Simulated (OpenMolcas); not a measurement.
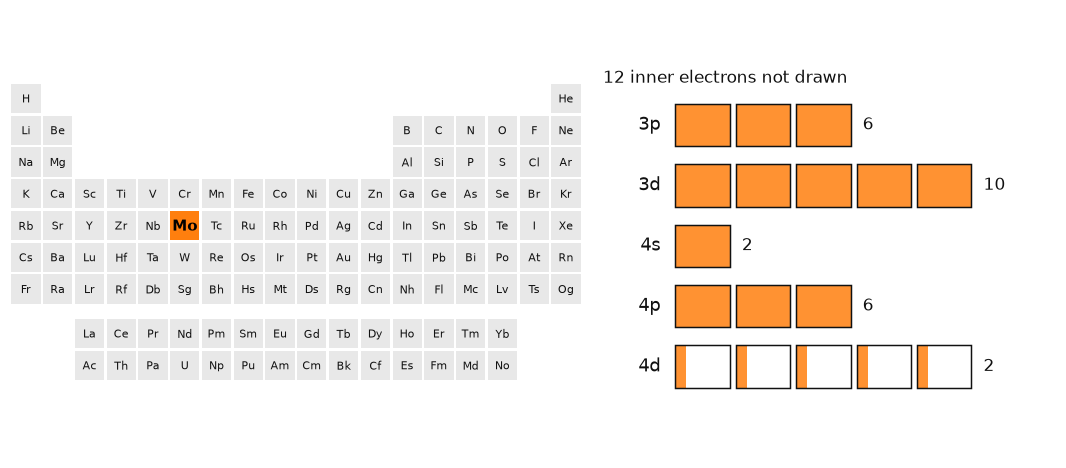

Left, the place of molybdenum in the periodic table; right, the outer shells of the leading configuration of the lowest level: a box for each of the 2l + 1 orbitals, shaded by the share of the shell that is filled, with the electron count at the right.

**Multiconfigurational calculation for Mo⁴⁺ complex**

- system: Mo⁴⁺ with 6 ligands (F; octahedron, 1.804 Å), embedded in Cs2GeF6 by model potentials and point charges, whose field is part of the energies.
- method: state-averaged SS-CASPT2, IPEA shift 0.25, imaginary shift 0.1 hartree, closed shells 4s 4p of the metal and the valence shells of the ligands correlated, active space 2 electrons in the shell 4d, basis ANO-RCC-VTZP on the metal and ANO-RCC-VDZP on the ligands, DKH2 scalar Hamiltonian, spin-orbit coupling by RASSI with atomic mean-field integrals (OpenMolcas)

**Input**
```
&GATEWAY
Basis set
Mo.ANO-RCC-VTZP.
Mo1 0.0 0.0 0.0 Angstrom
End of basis
Basis set
F.ANO-RCC-VDZP.
L1 1.804000 0.000000 0.000000 Angstrom
L2 0.000000 1.804000 0.000000 Angstrom
L3 0.000000 0.000000 1.804000 Angstrom
End of basis
Basis set
Cs.EMB-AIMP.Seijo.0s.0s.ECP.Cs2GeF6.
PseudoCharge
* 16 symmetry-unique lattice sites within 7.6 angstrom
End of basis
Basis set
F.EMB-AIMP.Seijo.0s.0s.ECP.Cs2GeF6.
PseudoCharge
* 27 symmetry-unique lattice sites within 7.6 angstrom
End of basis
Basis set
Ge.EMB-AIMP.Seijo.0s.0s.ECP.Cs2GeF6.
PseudoCharge
* 6 symmetry-unique lattice sites within 7.6 angstrom
End of basis
Symmetry
XYZ
AngMom=0.0 0.0 0.0
AMFI
RICD
XField
1358 Angstrom 0
* Evjen-weighted lattice charges
&SEWARD
&RASSCF
FileOrb=start.orb
Symmetry=1
Spin=3
nActEl=2 0 0
Inactive=24 24
Ras2=5 0
CIRoot=10 10 1
SDav=10
CIMx=300
Iter=150 100
PrWF=0.3
OrbListing=Nothing
MaxOrb=0
LevShft=1.0
>>> COPY $Project.JobIph JOB001
&RASSCF
FileOrb=start.orb
Symmetry=1
Spin=1
nActEl=2 0 0
Inactive=24 24
Ras2=5 0
CIRoot=15 15 1
SDav=15
CIMx=300
Iter=150 100
PrWF=0.3
OrbListing=Nothing
MaxOrb=0
LevShft=1.0
>>> COPY $Project.JobIph JOB002
&RASSI
NrOfJobIphs=2 10 15
1 2 3 4 5 6 7 8 9 10
1 2 3 4 5 6 7 8 9 10 11 12 13 14 15
IphNames
JOB001
JOB002
EJob
SpinOrbit
DIPRint=1.0
SOCoupling=1000.0
Subsets=2
Property=9
'ANGMOM' 1 'ANGMOM' 2 'ANGMOM' 3 'MLTPL  1' 1 'MLTPL  1' 2 'MLTPL  1' 3
'AMFI' 1 'AMFI' 2 'AMFI' 3
SOProperty=3
'ANGMOM' 1 'ANGMOM' 2 'ANGMOM' 3
>>> COPY JOB001 $Project.JobIph
&CASPT2
Multistate=10 1 2 3 4 5 6 7 8 9 10
NoMult
Frozen=11 9
IPEA=0.25
Imaginary=0.1
MaxIter=60
WThr=0.0 0.3 0.05
PrWF=0.5
NoMix
>>> COPY JOB002 $Project.JobIph
&CASPT2
Multistate=15 1 2 3 4 5 6 7 8 9 10 11 12 13 14 15
NoMult
Frozen=11 9
IPEA=0.25
Imaginary=0.1
MaxIter=60
WThr=0.0 0.3 0.05
PrWF=0.5
NoMix
```

The file start.orb holds starting orbitals from an earlier step. A driver script formed the levels outside the program, from RASSI's spin-orbit matrix and the CASPT2 energies (for multi-state variants, the effective Hamiltonian), averaged over the components of each term or state. The log and the time are those of the CASPT2 step.

Launched with:
```bash
OMP_NUM_THREADS=1 MOLCAS_MEM=2457 MOLCAS_PROJECT=a pymolcas a.inp > a.log  # once for each step of the input, in one work folder
```

**The program's output (extracts)**
```
--- CASPT2 ---
Orbital specifications:
      -----------------------

      Symmetry species                           1   2
                                                ag  au
      Frozen orbitals                           11   9
      Inactive orbitals                         13  15
      Active orbitals                            5   0
      Secondary orbitals                        49  50
      Deleted orbitals                           0   0
      Number of basis functions                 78  74
Type of calculation                        SS-CASPT2
      Fock operator                              state-specific
      IPEA shift                                 0.25
      Real shift                                 0.00
      Imaginary shift                            0.10
      The input orbitals will be transformed to quasi-canonical
Reference energy:       -4643.7428218977
      E2 (Non-variational):      -1.6954256512
      Shift correction:          -0.0010805387
      E2 (Variational):          -1.6965061899
      Total energy:           -4645.4393280876
      Residual norm:              0.0000006531
      Reference weight:           0.72099
      Contributions to the CASPT2 correlation energy
      Active & Virtual Only:         -0.0052676407
      One Inactive Excited:          -0.1484602990
      Two Inactive Excited:          -1.5416977115
Reference energy:       -4643.7428218972
      E2 (Non-variational):      -1.6954306070
      Shift correction:          -0.0010805521
      E2 (Variational):          -1.6965111591
      Total energy:           -4645.4393330562
      Residual norm:              0.0000006521
      Reference weight:           0.72099
      Contributions to the CASPT2 correlation energy
      Active & Virtual Only:         -0.0052774629
      One Inactive Excited:          -0.1484553422
      Two Inactive Excited:          -1.5416978019
::    CASPT2 Root  1     Total energy:  -4645.43932809
::    CASPT2 Root  2     Total energy:  -4645.43933306
::    CASPT2 Root  3     Total energy:  -4645.43929163
::    CASPT2 Root  4     Total energy:  -4645.23900583
::    CASPT2 Root  5     Total energy:  -4645.24048925
::    CASPT2 Root  6     Total energy:  -4645.24048945
::    CASPT2 Root  7     Total energy:  -4645.20892094
::    CASPT2 Root  8     Total energy:  -4645.20892564
::    CASPT2 Root  9     Total energy:  -4645.20892886
::    CASPT2 Root 10     Total energy:  -4645.03174692
--- CASPT2 ---
Orbital specifications:
      -----------------------

      Symmetry species                           1   2
                                                ag  au
      Frozen orbitals                           11   9
      Inactive orbitals                         13  15
      Active orbitals                            5   0
      Secondary orbitals                        49  50
      Deleted orbitals                           0   0
      Number of basis functions                 78  74
Type of calculation                        SS-CASPT2
      Fock operator                              state-specific
      IPEA shift                                 0.25
      Real shift                                 0.00
      Imaginary shift                            0.10
      The input orbitals will be transformed to quasi-canonical
Reference energy:       -4643.6970218786
      E2 (Non-variational):      -1.7081810245
      Shift correction:          -0.0011040149
      E2 (Variational):          -1.7092850395
      Total energy:           -4645.4063069181
      Residual norm:              0.0000004815
      Reference weight:           0.71841
      Contributions to the CASPT2 correlation energy
      Active & Virtual Only:         -0.0104519154
      One Inactive Excited:          -0.1512046202
      Two Inactive Excited:          -1.5465244889
Reference energy:       -4643.6970218781
      E2 (Non-variational):      -1.7082124235
      Shift correction:          -0.0011045099
      E2 (Variational):          -1.7093169334
      Total energy:           -4645.4063388115
      Residual norm:              0.0000004744
      Reference weight:           0.71839
      Contributions to the CASPT2 correlation energy
      Active & Virtual Only:         -0.0104665915
      One Inactive Excited:          -0.1512121334
      Two Inactive Excited:          -1.5465336986
::    CASPT2 Root  1     Total energy:  -4645.40630692
::    CASPT2 Root  2     Total energy:  -4645.40633881
::    CASPT2 Root  3     Total energy:  -4645.40634139
::    CASPT2 Root  4     Total energy:  -4645.40640339
::    CASPT2 Root  5     Total energy:  -4645.40640655
::    CASPT2 Root  6     Total energy:  -4645.35901173
::    CASPT2 Root  7     Total energy:  -4645.20346604
::    CASPT2 Root  8     Total energy:  -4645.20340899
::    CASPT2 Root  9     Total energy:  -4645.20327177
::    CASPT2 Root 10     Total energy:  -4645.19412665
::    CASPT2 Root 11     Total energy:  -4645.19408453
::    CASPT2 Root 12     Total energy:  -4645.19409151
::    CASPT2 Root 13     Total energy:  -4644.99953632
::    CASPT2 Root 14     Total energy:  -4644.99954167
::    CASPT2 Root 15     Total energy:  -4644.95841850
```

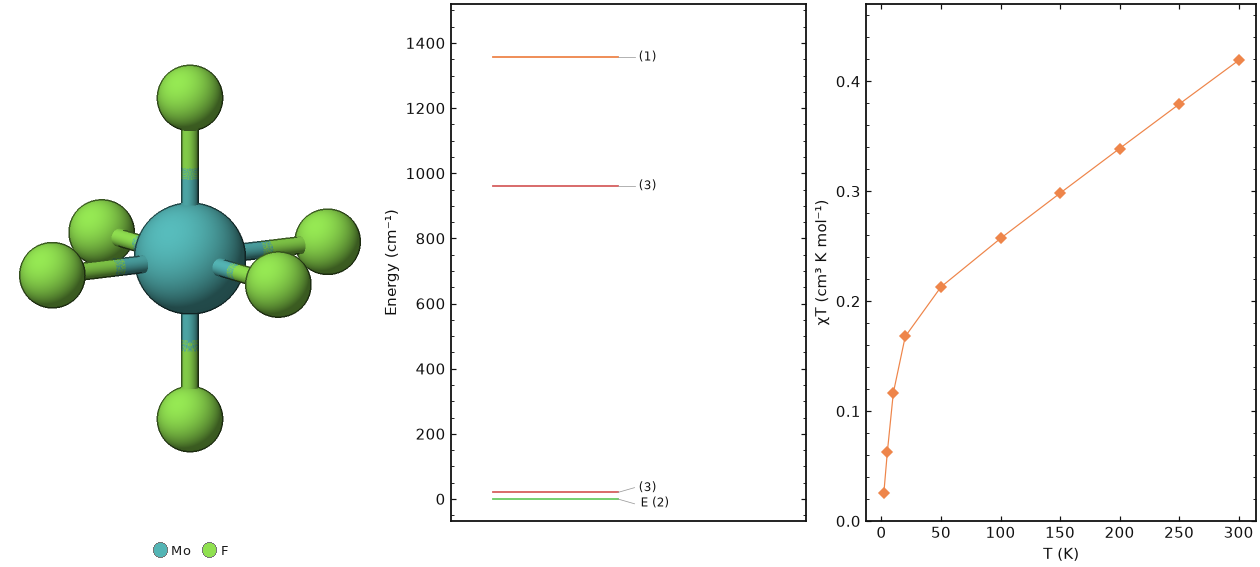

Mo⁴⁺ (4d²) as a dopant in Cs₂GeF₆, a cluster with its 6 nearest F⁻ at 1.804 Å (octahedron) embedded in model potentials and point charges; the geometry was set, not optimised, and its levels and susceptibility. Labels give the representation in O, Td, D4 or D3 as the site allows (double group for half-integer spin) where it could be assigned and, in brackets, the degeneracy; spin-free states, where drawn, share the zero of the spin-orbit levels. Powder susceptibility by Van Vleck's formula. The ground level is E, doubly degenerate, 99 % from states of spin multiplicity 3. Its principal g values are all close to zero. The next level lies at 20 cm⁻¹. χT is 0.0253 cm³ K mol⁻¹ at 2 K and 0.419 at 300 K, an effective moment of 1.83 μB.

**Results in brief**

- outcome: converged; degenerate states are split by up to 326 cm⁻¹
- energy of the lowest spin-free term: −4645.43932 hartree
- energy of the lowest spin-orbit level: −4645.44176 hartree
- CASPT2 correlation energy: −1.6965 hartree
- largest spread among components of a term: 325.6 cm⁻¹
- lowest reference weight: 0.711
- hardware: 1 thread of Intel Xeon (Sapphire Rapids), 16 GiB of memory available, shared host
- wall time: 90 s
- peak memory: 0.4 GiB

**Notes**

The components of ³ (unassigned), which symmetry makes degenerate, are split by 326 cm⁻¹ in CASPT2. This is an artefact; the levels of such states rest on averages and are uncertain by about as much. Limits: covalent bonds, ligand orbitals missing from the active space; the geometry is set by hand, with no relaxation.
